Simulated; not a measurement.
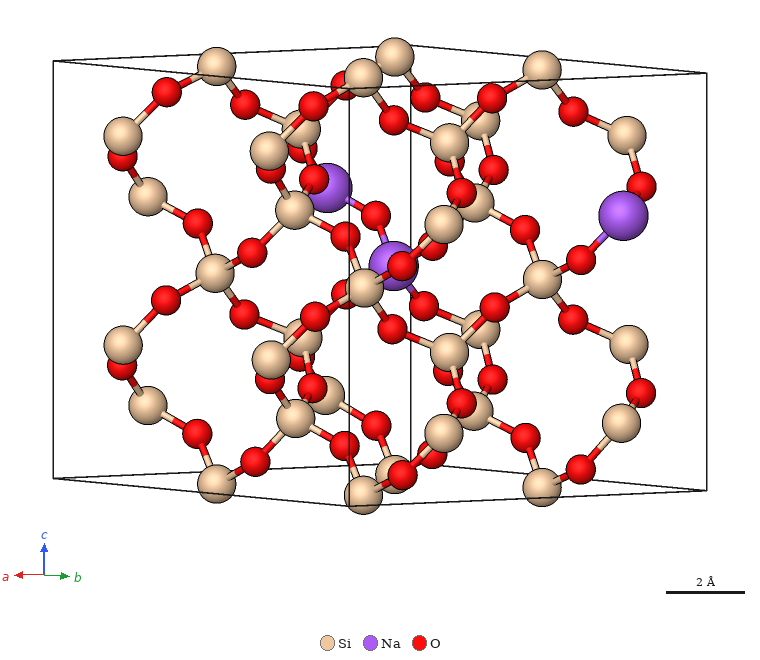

Fig. 1: The starting structure (ball-and-stick view of the cell of the calculation, seen at an oblique angle).

Geometry relaxation, with input and output: Na$_{2}$Si$_{22}$O$_{48}$ (part 1 of 3)

System: Na$_{2}$Si$_{22}$O$_{48}$ (defect cell, 72 atoms in the cell).
Method: DFT, PBEsol, PAW, plane waves.

### Output
```
Pseudopotentials: kind: paw
Functional definition: PBEsol
  exchange = pbesol_x
  correlation = pbesol_c
Crystal: 72 atoms, lattice volume = 924.290 Å³
Basis set: ecut = 420 eV, 18049 PW (Γ), exchange–correlation on 144×144×150 points (8 copies of the dense FFT grid, shifted against one another)
Bands: 271, of which v1, the nominal top of the filled ones, is band 197 counted from 1 (196 counted from 0)
Symmetry: 1 space group operations
k-points: 1
Non-local potential: Si, projectors of the file, l = 0: 2, l = 1: 2, l = 2: 2
Non-local potential: Na, projectors of the file, l = 0: 3, l = 1: 2, l = 2: 1
Non-local potential: O, projectors of the file, l = 0: 2, l = 1: 2, l = 2: 1
PAW form: soft (Blöchl's): semilocal exchange-correlation on the pseudo side does not see the compensation charge
PAW frozen core: Si, regenerated for the run's functional, and the local potential with it (the file was generated under x = pbe(κ = 0.804, μ = 0.2195149727645171), c = pbe(β = 0.06672455060314922))
PAW frozen core: Na, regenerated for the run's functional, and the local potential with it (the file was generated under x = pbe(κ = 0.804, μ = 0.2195149727645171), c = pbe(β = 0.06672455060314922))
PAW frozen core: O, regenerated for the run's functional, and the local potential with it (the file was generated under x = pbe(κ = 0.804, μ = 0.2195149727645171), c = pbe(β = 0.06672455060314922))
PAW one-centre angular grid: Si, 110 points (default); XC on 64 Gauss nodes
PAW one-centre angular grid: Na, 110 points (default); XC on 64 Gauss nodes
PAW one-centre angular grid: O, 110 points (default); XC on 64 Gauss nodes
Initial density: superposition of atomic densities (chi_scale 0.1, normalization cell, long waves kept (reshape's long-wave potential 0.42 eV rms))
Starting moments: Σ|m| = 3.996 μB on 9 of 72 sites
Initial wavefunctions: pseudopotential atomic-orbital guess
Functional: x = pbesol(κ = 0.804, μ = 0.12345679012345678), c = pbesol(β = 0.046)
SCF iter   1: F=—  HF=-43636.314806 eV  |F-HF|=—  |Δ(HF+E_count)|=         —  Δρ=7.35e-2 (↑5.71e-2 ↓7.35e-2)  dr2=2.47e2  dr2_m=1.78e0  M=0.222 μB ∫|m|=0.654 μB  β_m=0.30  ethr=3.10e-3  ⟨swp⟩=7.0  Hψ=2382  notcnv=0  defer=30
preconditioner: auto → Kerker (q_TF=auto, 2.367 Å⁻¹)  [metal: Δε(μ)=0.017 eV  Ē_g=17.435 eV  σ=0.010 eV  W_gap=0.41  n_scr=212 (ndim 8)  ℏωp=23.7 eV  f_vac=0.008  D(μ)=73.14/eV (n_scr^D=846)]
spin=Collinear: Kerker preconditioning applied to the charge; magnetization (m = ρ↑ − ρ↓) channel mixes plain (no charge-response kernel on spin).
SCF iter   2: F=—  HF=-43604.678963 eV  |F-HF|=—  |Δ(HF+E_count)|=    3.16e1  Δρ=4.06e-2 (↑3.45e-2 ↓4.06e-2)  dr2=9.32e1  dr2_m=5.95e-1  M=1.863 μB ∫|m|=2.304 μB  β_m=0.30  ethr=3.10e-3  ⟨swp⟩=3.0  Hψ=1041  notcnv=0  defer=130
SCF iter   3: F=—  HF=-43595.269033 eV  |F-HF|=—  |Δ(HF+E_count)|=    9.41e0  Δρ=4.89e-2 (↑4.89e-2 ↓4.57e-2)  dr2=1.12e2  dr2_m=5.91e-1  M=0.000 μB ∫|m|=0.420 μB  β_m=0.30  ethr=3.10e-3  ⟨swp⟩=2.5  Hψ=1037  notcnv=0  defer=130
SCF iter   4: F=—  HF=-43593.271819 eV  |F-HF|=—  |Δ(HF+E_count)|=    2.00e0  Δρ=3.31e-2 (↑2.46e-2 ↓3.31e-2)  dr2=4.37e1  dr2_m=6.44e-1  M=3.560 μB ∫|m|=3.602 μB  β_m=0.30  ethr=3.10e-3  ⟨swp⟩=2.0  Hψ=926  notcnv=0  defer=130
SCF iter   5: F=—  HF=-43590.275582 eV  |F-HF|=—  |Δ(HF+E_count)|=    3.00e0  Δρ=2.80e-2 (↑2.01e-2 ↓2.80e-2)  dr2=4.49e1  dr2_m=6.12e-1  M=3.649 μB ∫|m|=3.869 μB  β_m=0.30  ethr=3.10e-3  ⟨swp⟩=2.0  Hψ=722  notcnv=0  defer=130
SCF iter   6: F=—  HF=-43588.714572 eV  |F-HF|=—  |Δ(HF+E_count)|=    1.56e0  Δρ=2.25e-2 (↑1.74e-2 ↓2.25e-2)  dr2=2.48e1  dr2_m=4.60e-1  M=4.060 μB ∫|m|=4.181 μB  β_m=0.30  ethr=3.10e-3  ⟨swp⟩=1.5  Hψ=521  notcnv=0  defer=130
SCF iter   7: F=—  HF=-43587.794746 eV  |F-HF|=—  |Δ(HF+E_count)|=   9.20e-1  Δρ=2.05e-2 (↑1.70e-2 ↓2.05e-2)  dr2=9.35e0  dr2_m=3.86e-1  M=4.000 μB ∫|m|=4.120 μB  β_m=0.30  ethr=3.10e-3  ⟨swp⟩=2.0  Hψ=532  notcnv=0  defer=130
SCF iter   8: F=—  HF=-43587.227148 eV  |F-HF|=—  |Δ(HF+E_count)|=   5.68e-1  Δρ=1.59e-2 (↑1.50e-2 ↓1.59e-2)  dr2=6.66e0  dr2_m=1.35e0  M=5.982 μB ∫|m|=6.066 μB  β_m=1.00  ethr=2.37e-3  ⟨swp⟩=2.0  Hψ=702  notcnv=0  defer=130
SCF iter   9: F=—  HF=-43587.477002 eV  |F-HF|=—  |Δ(HF+E_count)|=   2.50e-1  Δρ=1.07e-2 (↑9.00e-3 ↓1.07e-2)  dr2=3.37e0  dr2_m=4.68e-1  M=6.000 μB ∫|m|=6.209 μB  β_m=0.30  ethr=1.69e-3  ⟨swp⟩=2.0  Hψ=873  notcnv=0  defer=130
SCF iter  10: F=—  HF=-43587.676883 eV  |F-HF|=—  |Δ(HF+E_count)|=   2.00e-1  Δρ=1.29e-2 (↑7.75e-3 ↓1.29e-2)  dr2=2.19e0  dr2_m=6.58e-1  M=6.000 μB ∫|m|=6.235 μB  β_m=0.30  ethr=8.56e-4  ⟨swp⟩=1.5  Hψ=522  notcnv=0  defer=130
SCF iter  11: F=—  HF=-43587.808553 eV  |F-HF|=—  |Δ(HF+E_count)|=   1.32e-1  Δρ=1.03e-2 (↑6.02e-3 ↓1.03e-2)  dr2=8.97e-1  dr2_m=4.57e-1  M=6.000 μB ∫|m|=6.239 μB  β_m=0.30  ethr=5.55e-4  ⟨swp⟩=1.5  Hψ=416  notcnv=0  defer=130
SCF iter  12: F=—  HF=-43587.918126 eV  |F-HF|=—  |Δ(HF+E_count)|=   1.10e-1  Δρ=8.14e-3 (↑4.80e-3 ↓8.14e-3)  dr2=1.39e0  dr2_m=2.01e-1  M=6.000 μB ∫|m|=6.230 μB  β_m=0.30  ethr=2.28e-4  ⟨swp⟩=2.0  Hψ=577  notcnv=0  defer=130
SCF iter  13: F=—  HF=-43587.989309 eV  |F-HF|=—  |Δ(HF+E_count)|=   7.12e-2  Δρ=9.61e-3 (↑4.64e-3 ↓9.61e-3)  dr2=2.09e0  dr2_m=2.01e-1  M=6.000 μB ∫|m|=6.232 μB  β_m=0.30  ethr=2.28e-4  ⟨swp⟩=2.0  Hψ=679  notcnv=0  defer=132
SCF iter  14: F=—  HF=-43587.961156 eV  |F-HF|=—  |Δ(HF+E_count)|=   2.82e-2  Δρ=4.59e-3 (↑4.38e-3 ↓4.59e-3)  dr2=4.42e-1  dr2_m=9.27e-2  M=6.000 μB ∫|m|=6.232 μB  β_m=0.30  ethr=2.28e-4  ⟨swp⟩=2.0  Hψ=421  notcnv=0  defer=132
SCF iter  15: F=—  HF=-43587.976863 eV  |F-HF|=—  |Δ(HF+E_count)|=   1.57e-2  Δρ=5.94e-3 (↑3.36e-3 ↓5.94e-3)  dr2=3.55e-1  dr2_m=1.53e-1  M=6.000 μB ∫|m|=6.237 μB  β_m=0.30  ethr=1.12e-4  ⟨swp⟩=2.0  Hψ=416  notcnv=0  defer=132
SCF iter  16: F=—  HF=-43587.991987 eV  |F-HF|=—  |Δ(HF+E_count)|=   1.51e-2  Δρ=3.68e-3 (↑2.49e-3 ↓3.68e-3)  dr2=1.29e-1  dr2_m=6.73e-2  M=6.000 μB ∫|m|=6.234 μB  β_m=0.30  ethr=9.01e-5  ⟨swp⟩=2.0  Hψ=425  notcnv=0  defer=132
Mixer restart at iter 16: flushing history
spin-set hold released at iteration 16 (site moments' squared step at or under half its running peak, from the soft ceiling on): the magnetisation degrees of freedom join the quasi-Newton model from the next iteration; the mixer history was flushed
SCF iter  17: F=—  HF=-43588.006357 eV  |F-HF|=—  |Δ(HF+E_count)|=   1.44e-2  Δρ=3.80e-3 (↑1.90e-3 ↓3.80e-3)  dr2=1.99e-1  dr2_m=5.26e-2  M=6.000 μB ∫|m|=6.235 μB  β_m=0.32  ethr=3.27e-5  ⟨swp⟩=2.0  Hψ=527  notcnv=0  defer=133
preconditioner: auto → Resta (q_TF=auto, 2.367 Å⁻¹)  ε∞=3.1  [insulator: Δε(μ)=0.072 eV  Ē_g=16.701 eV  σ=0.010 eV  W_gap=0.95  n_scr=212 (ndim 8)  ℏωp=24.1 eV  f_vac=0.126  D(μ)=5.19/eV (n_scr^D=20)  ε∞_Penn≈3.1]
spin=Collinear: Resta preconditioning applied to the charge; magnetization (m = ρ↑ − ρ↓) channel mixes plain (no charge-response kernel on spin).
SCF iter  18: F=—  HF=-43588.030926 eV  |F-HF|=—  |Δ(HF+E_count)|=   2.46e-2  Δρ=7.44e-3 (↑1.58e-3 ↓7.44e-3)  dr2=8.64e-1  dr2_m=1.24e-1  M=6.000 μB ∫|m|=6.237 μB  β_m=0.04  ethr=3.27e-5  ⟨swp⟩=3.0  Hψ=716  notcnv=0  defer=133  recentre
SCF iter  19: F=—  HF=-43588.002540 eV  |F-HF|=—  |Δ(HF+E_count)|=   2.84e-2  Δρ=2.21e-3 (↑1.72e-3 ↓2.21e-3)  dr2=4.58e-2  dr2_m=2.94e-2  M=6.000 μB ∫|m|=6.232 μB  β_m=0.06  ethr=3.27e-5  ⟨swp⟩=2.0  Hψ=525  notcnv=0  defer=133
SCF iter  20: F=—  HF=-43588.009636 eV  |F-HF|=—  |Δ(HF+E_count)|=   7.10e-3  Δρ=1.48e-3 (↑1.01e-3 ↓1.48e-3)  dr2=2.74e-2  dr2_m=1.09e-2  M=6.000 μB ∫|m|=6.233 μB  β_m=0.13  ethr=1.16e-5  ⟨swp⟩=2.0  Hψ=560  notcnv=0  defer=137
relax step   1: F+E_penalty+E_count = -43588.01163048 eV  Δ(F+E_penalty+E_count) = +0.000e0 eV  max|allowed force component| = 9.918e0 eV/Å  Δτ_max = 0.0000 Å  (32 SCF iters, dr2 threshold 2.25e-5 eV, accepted)
Initial density: handed on by an earlier stage of this run
Starting moments: Σ|m| = 3.996 μB on 9 of 72 sites; this step starts from the density that it was given
Initial wavefunctions: those handed on with the density
preconditioner: auto → Resta (q_TF=auto, 2.367 Å⁻¹)  ε∞=3.1  [insulator: Δε(μ)=0.111 eV  Ē_g=16.736 eV  σ=0.010 eV  W_gap=0.99  n_scr=212 (ndim 8)  ℏωp=24.1 eV  f_vac=0.121  D(μ)=0.78/eV (n_scr^D=0)  ε∞_Penn≈3.1]
spin=Collinear: Resta preconditioning applied to the charge; magnetization (m = ρ↑ − ρ↓) channel mixes plain (no charge-response kernel on spin).
relax step   2: F+E_penalty+E_count = -43594.79590252 eV  Δ(F+E_penalty+E_count) = -6.784e0 eV  max|allowed force component| = 5.785e0 eV/Å  Δτ_max = 0.1545 Å  (18 SCF iters, dr2 threshold 1.00e-4 eV, accepted)
[... from here on the SCF iterations and repeated set-up lines of each step are left out, up to the last step ...]
relax step   3: F+E_penalty+E_count = -43599.58255155 eV  Δ(F+E_penalty+E_count) = -4.787e0 eV  max|allowed force component| = 2.569e0 eV/Å  Δτ_max = 0.1902 Å  (24 SCF iters, dr2 threshold 1.00e-4 eV, accepted)
relax step   4: F+E_penalty+E_count = -43601.30168521 eV  Δ(F+E_penalty+E_count) = -1.719e0 eV  max|allowed force component| = 1.800e0 eV/Å  Δτ_max = 0.1996 Å  (27 SCF iters, dr2 threshold 1.00e-4 eV, accepted)
relax step   5: F+E_penalty+E_count = -43602.27974609 eV  Δ(F+E_penalty+E_count) = -9.781e-1 eV  max|allowed force component| = 1.180e0 eV/Å  Δτ_max = 0.1945 Å  (28 SCF iters, dr2 threshold 1.00e-4 eV, accepted)
relax step   6: F+E_penalty+E_count = -43602.90818672 eV  Δ(F+E_penalty+E_count) = -6.284e-1 eV  max|allowed force component| = 6.656e-1 eV/Å  Δτ_max = 0.1950 Å  (28 SCF iters, dr2 threshold 1.00e-4 eV, accepted)
relax step   7: F+E_penalty+E_count = -43603.33329231 eV  Δ(F+E_penalty+E_count) = -4.251e-1 eV  max|allowed force component| = 4.766e-1 eV/Å  Δτ_max = 0.1952 Å  (27 SCF iters, dr2 threshold 1.00e-4 eV, accepted)
relax step   8: F+E_penalty+E_count = -43603.68187300 eV  Δ(F+E_penalty+E_count) = -3.486e-1 eV  max|allowed force component| = 5.596e-1 eV/Å  Δτ_max = 0.1911 Å  (34 SCF iters, dr2 threshold 7.22e-5 eV, accepted)
relax step   9: F+E_penalty+E_count = -43604.01213577 eV  Δ(F+E_penalty+E_count) = -3.303e-1 eV  max|allowed force component| = 3.797e-1 eV/Å  Δτ_max = 0.1955 Å  (22 SCF iters, dr2 threshold 1.00e-4 eV, accepted)
relax step  10: F+E_penalty+E_count = -43604.37089978 eV  Δ(F+E_penalty+E_count) = -3.588e-1 eV  max|allowed force component| = 2.564e0 eV/Å  Δτ_max = 0.1952 Å  (54 SCF iters, dr2 threshold 6.64e-5 eV, accepted)
relax step  11: F+E_penalty+E_count = -43605.65796175 eV  Δ(F+E_penalty+E_count) = -1.287e0 eV  max|allowed force component| = 2.946e0 eV/Å  Δτ_max = 0.1948 Å  (25 SCF iters, dr2 threshold 1.00e-4 eV, accepted)
relax step  12: F+E_penalty+E_count = -43606.44176549 eV  Δ(F+E_penalty+E_count) = -7.838e-1 eV  max|allowed force component| = 1.734e0 eV/Å  Δτ_max = 0.1729 Å  (24 SCF iters, dr2 threshold 1.00e-4 eV, accepted)
relax step  13: F+E_penalty+E_count = -43606.45424692 eV  Δ(F+E_penalty+E_count) = -1.248e-2 eV  max|allowed force component| = 5.231e0 eV/Å  Δτ_max = 0.1418 Å  (21 SCF iters, dr2 threshold 1.00e-4 eV, accepted)
relax step  14: F+E_penalty+E_count = -43606.80620613 eV  Δ(F+E_penalty+E_count) = -3.520e-1 eV  max|allowed force component| = 1.219e0 eV/Å  Δτ_max = 0.2000 Å  (16 SCF iters, dr2 threshold 1.00e-4 eV, accepted)
relax step  15: F+E_penalty+E_count = -43606.95974242 eV  Δ(F+E_penalty+E_count) = -1.535e-1 eV  max|allowed force component| = 4.195e-1 eV/Å  Δτ_max = 0.1979 Å  (20 SCF iters, dr2 threshold 9.29e-5 eV, accepted)
relax step  16: F+E_penalty+E_count = -43607.10012705 eV  Δ(F+E_penalty+E_count) = -1.404e-1 eV  max|allowed force component| = 5.583e-1 eV/Å  Δτ_max = 0.1961 Å  (18 SCF iters, dr2 threshold 1.10e-5 eV, accepted)
relax step  17: F+E_penalty+E_count = -43607.25254063 eV  Δ(F+E_penalty+E_count) = -1.524e-1 eV  max|allowed force component| = 3.817e-1 eV/Å  Δτ_max = 0.1954 Å  (17 SCF iters, dr2 threshold 3.69e-5 eV, accepted)
relax step  18: F+E_penalty+E_count = -43607.40175198 eV  Δ(F+E_penalty+E_count) = -1.492e-1 eV  max|allowed force component| = 2.132e-1 eV/Å  Δτ_max = 0.1952 Å  (19 SCF iters, dr2 threshold 6.81e-5 eV, accepted)
relax step  19: F+E_penalty+E_count = -43607.55312676 eV  Δ(F+E_penalty+E_count) = -1.514e-1 eV  max|allowed force component| = 2.488e-1 eV/Å  Δτ_max = 0.2000 Å  (19 SCF iters, dr2 threshold 1.42e-5 eV, accepted)
relax step  20: F+E_penalty+E_count = -43607.70413352 eV  Δ(F+E_penalty+E_count) = -1.510e-1 eV  max|allowed force component| = 2.330e-1 eV/Å  Δτ_max = 0.1912 Å  (23 SCF iters, dr2 threshold 1.93e-5 eV, accepted)
relax step  21: F+E_penalty+E_count = -43607.86017868 eV  Δ(F+E_penalty+E_count) = -1.560e-1 eV  max|allowed force component| = 2.326e-1 eV/Å  Δτ_max = 0.1953 Å  (15 SCF iters, dr2 threshold 4.76e-5 eV, accepted)
relax step  22: F+E_penalty+E_count = -43607.99239123 eV  Δ(F+E_penalty+E_count) = -1.322e-1 eV  max|allowed force component| = 2.709e-1 eV/Å  Δτ_max = 0.1906 Å  (14 SCF iters, dr2 threshold 4.75e-5 eV, accepted)
relax step  23: F+E_penalty+E_count = -43608.08350418 eV  Δ(F+E_penalty+E_count) = -9.111e-2 eV  max|allowed force component| = 6.106e-1 eV/Å  Δτ_max = 0.1975 Å  (17 SCF iters, dr2 threshold 7.31e-5 eV, accepted)
relax step  24: F+E_penalty+E_count = -43608.14222289 eV  Δ(F+E_penalty+E_count) = -5.872e-2 eV  max|allowed force component| = 6.783e-1 eV/Å  Δτ_max = 0.2000 Å  (11 SCF iters, dr2 threshold 1.00e-4 eV, accepted)
relax step  25: F+E_penalty+E_count = -43608.18408331 eV  Δ(F+E_penalty+E_count) = -4.186e-2 eV  max|allowed force component| = 3.669e-1 eV/Å  Δτ_max = 0.1001 Å  (11 SCF iters, dr2 threshold 1.00e-4 eV, accepted)
relax step  26: F+E_penalty+E_count = -43608.15526126 eV  Δ(F+E_penalty+E_count) = +2.882e-2 eV  max|allowed force component| = 3.644e-1 eV/Å  Δτ_max = 0.2000 Å  (16 SCF iters, dr2 threshold 3.94e-5 eV, rejected (line search))
relax step  27: F+E_penalty+E_count = -43608.21856568 eV  Δ(F+E_penalty+E_count) = -3.448e-2 eV  max|allowed force component| = 1.067e-1 eV/Å  Δτ_max = 0.0966 Å  (20 SCF iters, accepted)
relax step  28: F+E_penalty+E_count = -43608.22299427 eV  Δ(F+E_penalty+E_count) = -4.429e-3 eV  max|allowed force component| = 7.711e-2 eV/Å  Δτ_max = 0.0225 Å  (15 SCF iters, dr2 threshold 9.61e-7 eV, accepted)
relax step  29: F+E_penalty+E_count = -43608.22621184 eV  Δ(F+E_penalty+E_count) = -3.218e-3 eV  max|allowed force component| = 5.371e-2 eV/Å  Δτ_max = 0.0179 Å  (16 SCF iters, accepted)
relax step  30: F+E_penalty+E_count = -43608.22929276 eV  Δ(F+E_penalty+E_count) = -3.081e-3 eV  max|allowed force component| = 4.197e-2 eV/Å  Δτ_max = 0.0377 Å  (17 SCF iters, dr2 threshold 1.40e-6 eV, accepted)
```

Cost: a run of the PBEsol relaxation behind this (72 atoms in its input) took 34 s (wall time) on one NVIDIA GB200 GPU, with 8 threads of Arm Neoverse V2. Launch command: `dft run in.yaml --threads 8 --pin off --max-ram 118750MiB --runs-dir r --events-out ev --progress --plain --backend cuda --devices 0, --max-vram 170GiB`. The host was shared with other jobs. The program was a development build.
